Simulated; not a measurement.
# TlIr: from a guess to a relaxed structure

Where does this trial cell of TlIr go when cell and atoms are let free?

Computed with an electronic-structure code (DFT PBE, scalar-relativistic, plane waves, PAW, unless a step's input says otherwise).

## Step 1: The starting structure

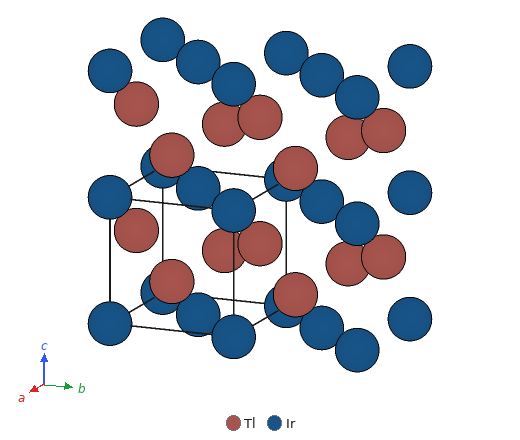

Start, viewed slightly off an axis; thallium brown, iridium blue. 1×2×2 cells are drawn. Atoms on the faces are drawn again on the opposite ones.

Coordinates:

```cif
data_structure
_symmetry_space_group_name_H-M 'P 1'
_symmetry_Int_Tables_number 1
_cell_length_a 4.6579
_cell_length_b 4.6579
_cell_length_c 4.5249
_cell_angle_alpha 90.000
_cell_angle_beta 90.000
_cell_angle_gamma 90.000
_cell_volume 98.17
loop_
_atom_site_label
_atom_site_type_symbol
_atom_site_fract_x
_atom_site_fract_y
_atom_site_fract_z
_atom_site_occupancy
Tl1 Tl 0.00000 0.50000 0.38550 1
Tl2 Tl 0.50000 0.00000 0.61450 1
Ir1 Ir 0.00000 0.00000 0.00000 1
Ir2 Ir 0.50000 0.50000 0.00000 1
```

The cell is invented: species swapped into a database cell of InBi (P4/nmm, No. 129), with Ir on the In sites and Tl on the Bi sites. Lengths come from tabulated atomic sizes and are only a guess.

## Step 2: A first look at the guess

input.yaml reads:

```yaml
crystal:
  lattice:
    - [4.65789096, 0.0, 0.0]
    - [0.0, 4.65789096, 0.0]
    - [0.0, 0.0, 4.52486171]
  atoms:
    - { symbol: Tl, position: [0.0, 0.5, 0.38550001] }
    - { symbol: Tl, position: [0.5, 0.0, 0.61449999] }
    - { symbol: Ir, position: [0.0, 0.0, 0.0] }
    - { symbol: Ir, position: [0.5, 0.5, 0.0] }
basis:
  ecutwfc: 420
kpoints:
  mp_grid: { grid: [4, 4, 4] }
hamiltonian:
  xc: pbe
scf:
  occupations: { method: gaussian, width: 0.1 }
  lower_state_search: "off"
output:
  forces: true
  stress: true
  eigenvalues: true
```

Run with:

```console
> dft run input.yaml --threads 1 --pin off --max-ram 2560MiB --backend cpu --events-out ev --progress --plain --runs-dir out
```

Standard output, cut to the lines that bear on the results:

```text
[...]
SCF converged after 6 iterations
Free energy (F): -46754.605639 eV
[...]
E sigma→0 (E₀):  -46754.594846 eV
Entropy (-TS):   -0.021587 eV (-5.397 meV/atom)
Fermi energy:    12.023722 eV
[...]
--- Forces (eV/Å), atoms counted from 1 ---
  atom   1  Tl    -0.00000000     0.00000000    -0.37696960
  atom   2  Tl     0.00000000     0.00000000     0.37696960
  atom   3  Ir     0.00000000     0.00000000     0.00000000
  atom   4  Ir    -0.00000000     0.00000000    -0.00000000
[...]
--- Stress (GPa, compression-positive) ---
      -14.299352      -0.000000       0.000000
       -0.000000     -14.299352       0.000000
        0.000000       0.000000     -14.591461
  P = ⅓ Tr σ = -14.3967 GPa (-143.967 kbar)
--- Band table (eV; the first three rows and the last of 18) ---
[...]
```

It took 3.6 s on 1 thread of Intel Xeon Platinum 8259CL at 2.50GHz (Skylake/Cascade Lake), shared host; peak memory 0.42 GiB.

The probe gives pressure -14.4 GPa, largest force 0.38 eV/Å, gap on this mesh none (metal). A guess like this is first relaxed loosely on the coarse mesh.

(Part 1 of 3 ends here.)
